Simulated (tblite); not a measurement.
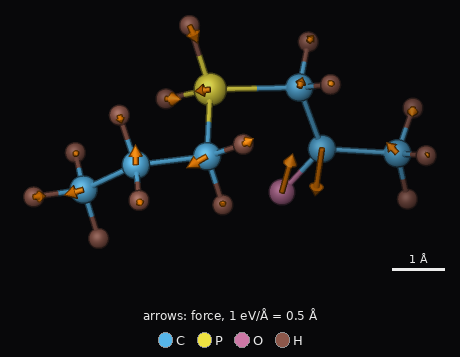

Starting geometry of C$_{6}$H$_{14}$OP (charge +1) with the computed forces as orange arrows. A ball-and-stick model, seen from a free direction.

These are results of tblite, GFN2-xTB geometry optimisation, gas phase, not measurements. 

Is this structure relaxed? If not, where do the atoms go?

Answer. It isn't relaxed: the largest force vector, on a C atom, is 2.37 eV/Å. The final displacements have little in common with the starting forces (cosine between the two patterns 0.13). The energy falls by 44.5 kJ/mol in 133 geometry steps. The atom that moves furthest after the best rigid fit is an H atom (0.64 Å). By element the largest moves are H 0.64 Å, O 0.51 Å, P 0.43 Å, C 0.34 Å. Some distances before and after: O–P 2.979 → 2.389 Å, H–P 1.409 → 1.367 Å, H–P 1.422 → 1.384 Å, C–C 1.511 → 1.475 Å. Among the angles between lasting bonds that change: P–C–C 114.0° → 99.1°, C–P–C 103.2° → 116.1°, C–C–O 122.7° → 113.2°. Among other motions, groups turn about C–P by about 25°.
